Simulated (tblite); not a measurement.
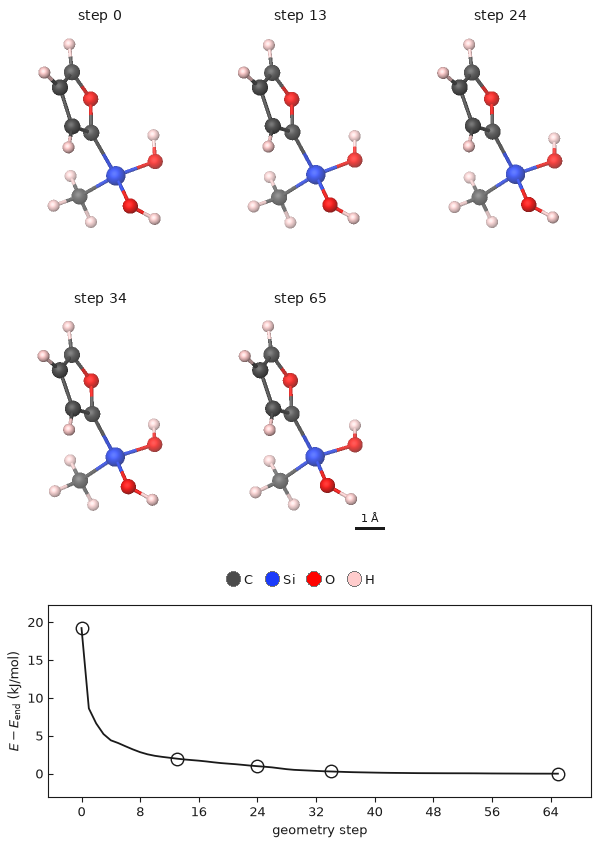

Frames of a relaxation of C5H8O3Si, marked on the history of the run. The picture is a ball-and-stick view, seen from a free direction.

Computed with GFN2-xTB geometry optimisation, gas phase in tblite 0.8.0. 

> What happens along the run?

The energy falls by 19.2 kJ/mol in 65 geometry steps. The largest move after the best rigid fit is that of an H atom, 0.39 Å. By element the largest moves are H 0.39 Å, O 0.17 Å, C 0.10 Å, Si 0.08 Å. Some distances before and after: C–Si 1.856 → 1.903 Å, C–C 1.398 → 1.367 Å, O–Si 1.668 → 1.637 Å, H–O 0.982 → 0.954 Å. Among the angles between lasting bonds that change: Si–O–H 113.4° → 119.8°, C–Si–C 103.9° → 110.0°, O–Si–C 112.1° → 106.6°. Among other motions, torsion angles change about O–Si by about 25°. The run took 0.28 s on 1 thread of AMD EPYC 9R45 96-Core Processor, with other jobs on the host. From step 0 to 13: an H atom moves most (0.10 Å), energy −17.2 kJ/mol. From step 13 to 24: an H atom moves most (0.13 Å), energy −1.00 kJ/mol. From step 24 to 34: an H atom moves most (0.14 Å), energy −0.70 kJ/mol. From step 34 to 65: an H atom moves most (0.07 Å), energy −0.29 kJ/mol.
